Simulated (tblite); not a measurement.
# Geometry relaxation of C3H12BNSi2 (part 1 of 3)

- system: C3H12BNSi2
- method: GFN2-xTB geometry optimisation, gas phase (tblite 0.8.0)

It belongs to a series of runs on one base structure; here: C replaced by Si.

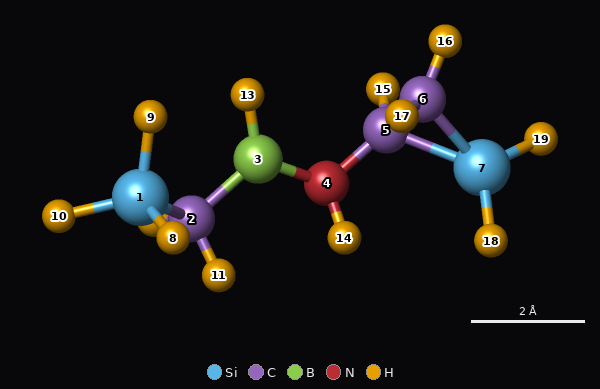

Fig. 1: The input geometry (ball-and-stick view, seen at a tilt; atoms are numbered from 1 in the order of the input).

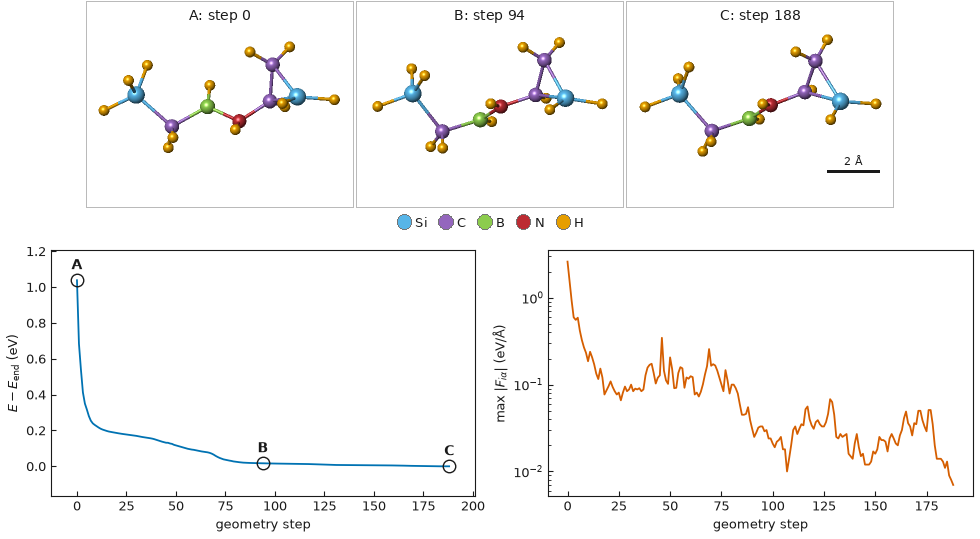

Fig. 2: Frames of the relaxation (ball-and-stick view, seen at a tilt) above the curves, on which the letters mark them (steps are counted from 0).

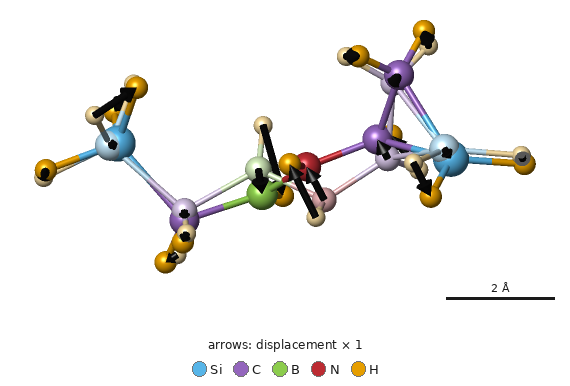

Fig. 3: Start (faint) and end (solid) with the displacements as black arrows, at true length (ball-and-stick view, seen at a tilt). The two geometries are laid on each other by the best rigid fit. The energy falls by 1.039 eV in 188 geometry steps. Largest force component: 2.6 eV/Å at the start, 0.007 eV/Å at the end. The atom that moves furthest after the best rigid fit is H13 (1.46 Å). Largest moves by element: H 1.46 Å, N 0.71 Å, C 0.53 Å, B 0.52 Å, Si 0.24 Å. Distances before and after: B3–N4 1.488 → 1.383 Å, C5–Si7 1.849 → 1.902 Å, C5–H15 1.124 → 1.084 Å, N4–H14 1.050 → 1.011 Å. Among the angles that change: B3–N4–C5 115.8° → 128.0°, Si7–C6–H16 112.5° → 120.9°, B3–N4–H14 112.9° → 120.1°. (Atoms are counted from 1 in the order of the input.)

These pictures come from the run below.

## Input file
```
{"job": {"kind": "relax", "xc": "GFN2-xTB", "basis": "xTB"}, "charge": 0, "multiplicity": 1}
Si    -3.286900     0.406100     0.561100
C     -2.034000    -0.917400     0.247600
B     -0.710800    -0.249700    -0.352000
N      0.592000    -0.915400    -0.081500
C      1.749200    -0.230600    -0.553600
C      2.087500     1.160000    -0.110400
Si     3.184100    -0.166700     0.611300
H     -3.164200     0.962100     1.935300
H     -2.998000     1.531800    -0.343900
H     -4.677600    -0.087900     0.355900
H     -1.752700    -1.365600     1.236000
H     -2.427000    -1.711300    -0.413300
H     -0.787100     0.580900    -1.182800
H      0.681500    -1.248600     0.910000
H      2.037000    -0.469300    -1.613800
H      2.625800     1.811200    -0.826900
H      1.411200     1.709700     0.577300
H      2.962200    -0.405700     2.042000
H      4.498000    -0.384400     0.024600
```

The first line tells a small driver script what to run in tblite; the rest is the geometry in Å.

Run as:
```bash
OMP_NUM_THREADS=1 python <driver script> task.json out
```

## Log
```
step      E/eV     max force
  0    -546.62025    3.338
  1    -546.97484    1.648
  2    -547.11880    1.311
  3    -547.24620    0.743
  4    -547.30852    0.562
  5    -547.34194    0.603
  6    -547.37829    0.522
  7    -547.40415    0.383
  8    -547.41922    0.299
  9    -547.42794    0.240
 10    -547.43551    0.240
 11    -547.44286    0.270
 12    -547.44922    0.222
 13    -547.45396    0.198
 14    -547.45768    0.162
 15    -547.46128    0.137
 16    -547.46443    0.163
 17    -547.46681    0.151
 18    -547.46864    0.099
 19    -547.47045    0.093
 20    -547.47249    0.112
 21    -547.47462    0.129
 22    -547.47654    0.115
 23    -547.47814    0.119
 24    -547.47961    0.102
 25    -547.48117    0.102
 26    -547.48275    0.094
 27    -547.48419    0.128
 28    -547.48555    0.143
 29    -547.48704    0.127
 30    -547.48889    0.117
 31    -547.49109    0.119
 32    -547.49331    0.094
 33    -547.49521    0.097
 34    -547.49687    0.105
 35    -547.49854    0.105
 36    -547.50029    0.097
 37    -547.50212    0.116
 38    -547.50425    0.135
 39    -547.50709    0.189
 40    -547.51072    0.223
 41    -547.51466    0.196
 42    -547.51826    0.140
 43    -547.52134    0.110
 44    -547.52426    0.143
 45    -547.52717    0.144
 46    -547.52747    0.360
 47    -547.53142    0.177
 48    -547.53360    0.114
 49    -547.53884    0.122
 50    -547.54206    0.228
 51    -547.54536    0.222
 52    -547.54855    0.118
 53    -547.55179    0.121
 54    -547.55450    0.170
 55    -547.55841    0.188
 56    -547.56106    0.205
 57    -547.56348    0.113
 58    -547.56538    0.137
 59    -547.56677    0.133
 60    -547.56913    0.160
 61    -547.57167    0.155
 62    -547.57408    0.092
 63    -547.57584    0.095
 64    -547.57729    0.088
 65    -547.57881    0.101
 66    -547.58079    0.122
 67    -547.58357    0.141
 68    -547.58772    0.167
 69    -547.59327    0.258
 70    -547.60025    0.216
 71    -547.60633    0.197
 72    -547.61163    0.183
 73    -547.61579    0.158
 74    -547.61989    0.142
 75    -547.62240    0.136
 76    -547.62484    0.113
 77    -547.62688    0.168
 78    -547.62880    0.141
 79    -547.63140    0.103
 80    -547.63307    0.105
 81    -547.63455    0.126
 82    -547.63591    0.121
 83    -547.63719    0.095
 84    -547.63826    0.065
 85    -547.63901    0.060
 86    -547.63949    0.057
 87    -547.63989    0.055
 88    -547.64029    0.055
 89    -547.64071    0.045
 90    -547.64107    0.033
 91    -547.64130    0.034
 92    -547.64150    0.033
 93    -547.64176    0.037
 94    -547.64205    0.034
 95    -547.64233    0.034
 96    -547.64258    0.038
 97    -547.64280    0.038
 98    -547.64302    0.027
 99    -547.64323    0.029
100    -547.64339    0.022
101    -547.64352    0.025
102    -547.64365    0.023
103    -547.64376    0.025
104    -547.64387    0.028
105    -547.64395    0.022
106    -547.64401    0.020
107    -547.64407    0.012
108    -547.64413    0.017
109    -547.64421    0.024
110    -547.64432    0.034
111    -547.64448    0.040
112    -547.64467    0.035
113    -547.64486    0.040
114    -547.64505    0.046
115    -547.64529    0.042
116    -547.64568    0.059
117    -547.64620    0.061
118    -547.64671    0.042
119    -547.64707    0.039
120    -547.64733    0.035
121    -547.64762    0.043
122    -547.64804    0.045
123    -547.64853    0.046
124    -547.64894    0.036
125    -547.64923    0.038
126    -547.64949    0.041
127    -547.64983    0.058
128    -547.65027    0.080
129    -547.65072    0.071
130    -547.65104    0.047
131    -547.65130    0.033
132    -547.65143    0.026
133    -547.65157    0.029
134    -547.65173    0.026
135    -547.65190    0.029
136    -547.65203    0.031
137    -547.65211    0.022
138    -547.65217    0.018
139    -547.65225    0.017
140    -547.65235    0.022
141    -547.65245    0.027
142    -547.65253    0.022
143    -547.65259    0.017
144    -547.65264    0.016
145    -547.65270    0.014
146    -547.65276    0.015
147    -547.65280    0.016
148    -547.65284    0.015
149    -547.65289    0.018
150    -547.65295    0.021
151    -547.65304    0.021
152    -547.65314    0.028
153    -547.65324    0.026
154    -547.65333    0.025
155    -547.65344    0.025
156    -547.65356    0.019
157    -547.65368    0.026
158    -547.65379    0.029
159    -547.65390    0.026
160    -547.65403    0.024
161    -547.65418    0.022
162    -547.65433    0.027
163    -547.65450    0.030
164    -547.65473    0.046
165    -547.65507    0.054
166    -547.65547    0.042
167    -547.65579    0.037
168    -547.65602    0.030
169    -547.65619    0.038
170    -547.65640    0.036
171    -547.65666    0.053
172    -547.65696    0.058
173    -547.65725    0.041
174    -547.65752    0.042
175    -547.65772    0.032
176    -547.65790    0.058
177    -547.65811    0.058
178    -547.65830    0.045
179    -547.65846    0.026
180    -547.65853    0.016
181    -547.65858    0.014
182    -547.65862    0.016
183    -547.65865    0.014
184    -547.65868    0.011
185    -547.65871    0.014
186    -547.65874    0.012
187    -547.65875    0.010
188    -547.65877    0.010
```

## Trajectory as extended XYZ (Å, eV, eV/Å), 25 of the 189 frames kept, from step=0 to step=188
```
19
Properties=species:S:1:pos:R:3:forces:R:3 step=0 energy=-546.62025
Si   -3.2869    0.4061    0.5611   -1.1330   0.9100   0.2460
C    -2.0340   -0.9174    0.2476    1.2350  -0.5290   0.6220
B    -0.7108   -0.2497   -0.3520    1.2970  -1.9670  -0.1970
N     0.5920   -0.9154   -0.0815   -2.6110   1.8780   0.8950
C     1.7492   -0.2306   -0.5536    0.4720  -1.4590  -1.1700
C     2.0875    1.1600   -0.1104    0.5030   1.8000   0.3780
Si    3.1841   -0.1667    0.6113    1.3770  -0.1400   1.0100
H    -3.1642    0.9621    1.9353   -0.0370  -0.1800  -0.2270
H    -2.9980    1.5318   -0.3439   -0.2590  -0.0270   0.0520
H    -4.6776   -0.0879    0.3559    0.3580   0.1550   0.0650
H    -1.7527   -1.3656    1.2360   -0.3720  -0.1400  -0.8310
H    -2.4270   -1.7113   -0.4133    0.3020   0.3750   0.4030
H    -0.7871    0.5809   -1.1828    0.2320  -0.1810   0.0980
H     0.6815   -1.2486    0.9100   -0.0900   0.0730  -1.5330
H     2.0370   -0.4693   -1.6138   -0.7480   0.2710   0.8200
H     2.6258    1.8112   -0.8269   -0.8860  -0.3250   0.3100
H     1.4112    1.7097    0.5773    0.3380  -0.4550  -0.8180
H     2.9622   -0.4057    2.0420    0.0580  -0.1360  -0.3050
H     4.4980   -0.3844    0.0246   -0.0370   0.0770   0.1810
19
Properties=species:S:1:pos:R:3:forces:R:3 step=8 energy=-547.41922
Si   -3.3031    0.4412    0.5696   -0.0870   0.0470   0.0470
C    -2.0048   -0.9093    0.2856    0.1560   0.0320  -0.1390
B    -0.7052   -0.3103   -0.4109   -0.0050   0.0780   0.0860
N     0.5482   -0.7127    0.0079   -0.0840  -0.0150   0.0270
C     1.8055   -0.2351   -0.5051   -0.0850  -0.2690   0.0980
C     2.1837    1.1903   -0.0922   -0.0010   0.0190   0.0160
Si    3.2845   -0.1364    0.6703   -0.0990   0.1220  -0.1220
H    -3.1834    0.9498    1.9438   -0.0260   0.0020  -0.0130
H    -3.0722    1.5597   -0.3545   -0.1190  -0.0320   0.0600
H    -4.6676   -0.0738    0.3631    0.0740   0.0300   0.0290
H    -1.7736   -1.4345    1.2185    0.0040   0.0800  -0.0910
H    -2.4235   -1.6688   -0.3774   -0.0690   0.0350  -0.0400
H    -0.7659    0.5133   -1.2552   -0.0260  -0.2560   0.0010
H     0.6358   -1.3569    0.7818    0.0170  -0.0340  -0.0710
H     1.9160   -0.4611   -1.5635    0.0790   0.0190   0.0450
H     2.5387    1.8408   -0.8767    0.0530   0.0190  -0.0300
H     1.4147    1.6633    0.5015    0.0820   0.1120   0.0980
H     2.9848   -0.4663    2.0614    0.1380  -0.0230  -0.1600
H     4.5777   -0.3837    0.0550   -0.0010   0.0330   0.1590
19
Properties=species:S:1:pos:R:3:forces:R:3 step=16 energy=-547.46443
Si   -3.3142    0.4523    0.5859   -0.0470   0.0130   0.0010
C    -2.0147   -0.8904    0.2680    0.0900  -0.0210  -0.0610
B    -0.7068   -0.3232   -0.4160    0.0030   0.0480  -0.0360
N     0.5401   -0.7167    0.0303   -0.0280  -0.0450  -0.0780
C     1.7948   -0.2382   -0.4833    0.0160  -0.1530   0.0530
C     2.1786    1.1996   -0.0989    0.0920   0.0360   0.0620
Si    3.2992   -0.1080    0.6537   -0.0190  -0.0360  -0.0050
H    -3.1959    0.9545    1.9598    0.0050   0.0070   0.0140
H    -3.1438    1.5746   -0.3394   -0.0260   0.0370   0.0130
H    -4.6674   -0.0782    0.3821   -0.0280  -0.0290   0.0460
H    -1.7741   -1.4224    1.1904   -0.0700  -0.0280   0.0200
H    -2.4482   -1.6327   -0.4042   -0.0710  -0.0020  -0.0140
H    -0.7685    0.4331   -1.3126    0.0310  -0.0330  -0.0160
H     0.6237   -1.4061    0.7647    0.0330   0.0790   0.0260
H     1.9233   -0.4722   -1.5380   -0.0020   0.0300   0.0000
H     2.5315    1.8338   -0.8971    0.0100   0.0280  -0.0660
H     1.4593    1.7083    0.5263   -0.0290   0.0140   0.0190
H     3.0524   -0.4927    2.0317    0.0130   0.0160   0.0520
H     4.6209   -0.3662    0.1196    0.0290   0.0390  -0.0320
19
Properties=species:S:1:pos:R:3:forces:R:3 step=24 energy=-547.47961
Si   -3.3302    0.4578    0.5927   -0.0120   0.0170   0.0090
C    -2.0288   -0.8793    0.2418    0.0460  -0.0270  -0.0370
B    -0.7040   -0.3410   -0.4430   -0.0100  -0.0070  -0.0260
N     0.5417   -0.7363    0.0127   -0.0400   0.0670   0.0660
C     1.8069   -0.2511   -0.4698   -0.0270  -0.0580  -0.0030
C     2.1980    1.1903   -0.0896    0.0140   0.0460   0.0220
Si    3.3186   -0.1178    0.6604   -0.0290   0.0090  -0.0260
H    -3.1966    0.9556    1.9663    0.0270   0.0020   0.0370
H    -3.2020    1.5987   -0.3147   -0.0120   0.0170  -0.0280
H    -4.6797   -0.1001    0.4321   -0.0070  -0.0060   0.0230
H    -1.8178   -1.4288    1.1622    0.0280  -0.0070   0.0050
H    -2.4936   -1.6050   -0.4288    0.0030   0.0080  -0.0690
H    -0.7477    0.3864   -1.3656   -0.0090  -0.0340   0.0080
H     0.6204   -1.3738    0.7919   -0.0090   0.0170   0.0420
H     1.9397   -0.4620   -1.5274    0.0240  -0.0410  -0.0360
H     2.5269    1.8138   -0.9074    0.0770   0.0180  -0.0270
H     1.4900    1.7170    0.5329   -0.0680  -0.0300   0.0620
H     3.0986   -0.4866    2.0489   -0.0060   0.0160   0.0160
H     4.6497   -0.3288    0.1273    0.0110  -0.0080  -0.0380
19
Properties=species:S:1:pos:R:3:forces:R:3 step=31 energy=-547.49109
Si   -3.3325    0.4630    0.6023   -0.0650   0.0280   0.0260
C    -2.0425   -0.8766    0.2039    0.0600   0.0190  -0.0100
B    -0.7048   -0.3559   -0.4679    0.0370   0.0240   0.0020
N     0.5370   -0.7112    0.0345   -0.0440  -0.0330   0.0120
C     1.8131   -0.2598   -0.4554   -0.1000   0.0500  -0.0420
C     2.2116    1.1846   -0.0817    0.0020  -0.0110   0.0140
Si    3.3302   -0.1276    0.6620   -0.0020   0.0640   0.0200
H    -3.1687    0.9515    1.9820    0.0490  -0.0170  -0.0660
H    -3.2606    1.6155   -0.3056    0.0090  -0.0780   0.0350
H    -4.6841   -0.1175    0.4981    0.0700   0.0360   0.0080
H    -1.8391   -1.4456    1.1147   -0.0110  -0.0440  -0.0330
H    -2.5206   -1.5721   -0.4908    0.0200   0.0080   0.0060
H    -0.7369    0.3263   -1.4227   -0.0030  -0.0050  -0.0340
H     0.6051   -1.3090    0.8458   -0.0220   0.0240   0.0430
H     1.9467   -0.4859   -1.5101   -0.0190  -0.0280  -0.0200
H     2.5613    1.8070   -0.8952   -0.0710   0.0040   0.0620
H     1.4884    1.6888    0.5467    0.0610   0.0460  -0.0600
H     3.1322   -0.4614    2.0592   -0.0050  -0.0330   0.0650
H     4.6543   -0.3047    0.1030    0.0340  -0.0530  -0.0300
19
Properties=species:S:1:pos:R:3:forces:R:3 step=39 energy=-547.50709
Si   -3.3216    0.4514    0.6231   -0.0890   0.0810   0.0300
C    -2.0486   -0.8712    0.1492    0.0130  -0.0580  -0.0270
B    -0.7024   -0.3627   -0.5037    0.0440  -0.0520   0.0160
N     0.5192   -0.6780    0.0702   -0.0240  -0.0230  -0.0200
C     1.8054   -0.2656   -0.4276   -0.1050   0.1570   0.0110
C     2.2165    1.1846   -0.0698    0.0600   0.0260   0.0230
Si    3.3361   -0.1289    0.6756   -0.0160   0.0480  -0.0090
H    -3.0679    0.9471    1.9832    0.0340  -0.0040  -0.0160
H    -3.3235    1.5952   -0.2919    0.0350  -0.0060  -0.0180
H    -4.6751   -0.1298    0.5956    0.0570   0.0010   0.0300
H    -1.8649   -1.5008    1.0226    0.0170  -0.0190   0.0130
H    -2.5381   -1.5118   -0.5856   -0.0440  -0.0560  -0.0480
H    -0.7132    0.2329   -1.5167    0.0210  -0.0030   0.0240
H     0.5551   -1.1820    0.9467    0.0180   0.0530  -0.0520
H     1.9241   -0.5210   -1.4811   -0.0090   0.0740   0.1080
H     2.5627    1.8173   -0.8771   -0.0290  -0.0880  -0.0120
H     1.5059    1.7119    0.5573    0.0520  -0.0860  -0.0430
H     3.1800   -0.4514    2.0862   -0.0010  -0.0040  -0.0480
H     4.6404   -0.3279    0.0666   -0.0340  -0.0380   0.0390
19
Properties=species:S:1:pos:R:3:forces:R:3 step=47 energy=-547.53142
Si   -3.2803    0.4323    0.6512   -0.0460   0.0530  -0.0060
C    -2.0879   -0.9015    0.0353    0.0600  -0.0830  -0.0160
B    -0.7174   -0.4092   -0.5636    0.0920  -0.0420   0.0220
N     0.4642   -0.5977    0.1330    0.1450   0.0790  -0.0640
C     1.7622   -0.2222   -0.3521    0.0520   0.0530  -0.0740
C     2.2391    1.2155   -0.0438   -0.0270  -0.0420   0.0170
Si    3.3355   -0.1236    0.6944   -0.0230  -0.0410  -0.0280
H    -2.8553    0.9418    1.9597    0.0330   0.0180   0.0170
H    -3.3811    1.5512   -0.2854    0.0200   0.0450  -0.0300
H    -4.6212   -0.1498    0.7949   -0.0140  -0.0100   0.0370
H    -1.9166   -1.6063    0.8483   -0.0310  -0.0600   0.1090
H    -2.6087   -1.4570   -0.7424   -0.1110  -0.0540  -0.0710
H    -0.6482    0.0629   -1.6352   -0.0340   0.0040  -0.0440
H     0.4785   -0.9308    1.0848   -0.0900  -0.0540   0.0430
H     1.8785   -0.4867   -1.3991   -0.0550  -0.0270  -0.0230
H     2.5516    1.7979   -0.9021    0.0000   0.0140   0.1350
H     1.5576    1.7602    0.5974    0.0950   0.0780  -0.0210
H     3.2438   -0.4422    2.1115   -0.0380   0.0580  -0.0360
H     4.5959   -0.4255    0.0362   -0.0290   0.0100   0.0310
19
Properties=species:S:1:pos:R:3:forces:R:3 step=55 energy=-547.55841
Si   -3.2067    0.4061    0.6511   -0.0150   0.0670   0.0480
C    -2.1243   -0.9843   -0.0522   -0.0270   0.0100   0.0400
B    -0.7356   -0.4873   -0.6071    0.0860   0.0080   0.0330
N     0.4099   -0.5089    0.1764    0.0480   0.0510  -0.1590
C     1.7102   -0.1537   -0.3167    0.0720   0.0510   0.0050
C     2.2730    1.2580   -0.0057   -0.1540  -0.0410  -0.1000
Si    3.3139   -0.1375    0.6901   -0.0310  -0.1100   0.0070
H    -2.6358    0.9422    1.8952    0.0410  -0.0010  -0.0250
H    -3.3631    1.5117   -0.3010   -0.0120  -0.0490   0.0230
H    -4.5288   -0.1424    0.9863   -0.0080   0.0240  -0.0310
H    -1.9957   -1.7293    0.7342    0.0090  -0.0270   0.0370
H    -2.7018   -1.4668   -0.8428    0.0360   0.0060  -0.0090
H    -0.6212   -0.0871   -1.7078   -0.0490  -0.0910  -0.0030
H     0.3910   -0.7418    1.1599   -0.0210  -0.0050  -0.0630
H     1.7959   -0.4216   -1.3683   -0.0280   0.0660   0.0730
H     2.5860    1.8264   -0.8690    0.0590   0.0310  -0.0040
H     1.6598    1.8584    0.6518    0.0040  -0.0140   0.0590
H     3.2205   -0.3917    2.1147   -0.0210  -0.0080   0.0760
H     4.5429   -0.5411    0.0336    0.0130   0.0310  -0.0090
19
Properties=species:S:1:pos:R:3:forces:R:3 step=63 energy=-547.57584
Si   -3.1736    0.4011    0.6708    0.0430   0.0170  -0.0130
C    -2.1401   -1.0143   -0.0616   -0.0240  -0.0040   0.0200
B    -0.7500   -0.5365   -0.6338   -0.0400  -0.0020  -0.0540
N     0.3881   -0.4657    0.1505    0.0670  -0.0080  -0.0200
C     1.6918   -0.1116   -0.3247    0.0460   0.0200  -0.0150
C     2.2891    1.2713    0.0165   -0.0090   0.0160   0.0210
Si    3.2861   -0.1653    0.7014    0.0010  -0.0170  -0.0150
H    -2.5066    0.9544    1.8616   -0.0470  -0.0290  -0.0450
H    -3.3647    1.4803   -0.3035    0.0040  -0.0070   0.0180
H    -4.4964   -0.1137    1.0550    0.0320   0.0210   0.0260
H    -2.0338   -1.7813    0.7064    0.0620   0.0070   0.0710
H    -2.7242   -1.4702   -0.8620   -0.0460   0.0120   0.0050
H    -0.6568   -0.2290   -1.7633    0.0370  -0.0180  -0.0490
H     0.3586   -0.6653    1.1394   -0.0230   0.0370   0.0420
H     1.7717   -0.3440   -1.3823    0.0170  -0.0140   0.0030
H     2.6335    1.8466   -0.8308   -0.0040   0.0250   0.0130
H     1.7163    1.8794    0.7014   -0.0810   0.0110   0.0050
H     3.1816   -0.3696    2.1382   -0.0170  -0.0620  -0.0440
H     4.5197   -0.5572    0.0438   -0.0190  -0.0050   0.0310
```

The GFN2-xTB geometry optimisation behind this (19 atoms in its input) needed 2.5 s of wall time on one thread of Arm Neoverse N1, with a peak memory of 0.18 GiB. The host was shared with other jobs, which can slow a run.
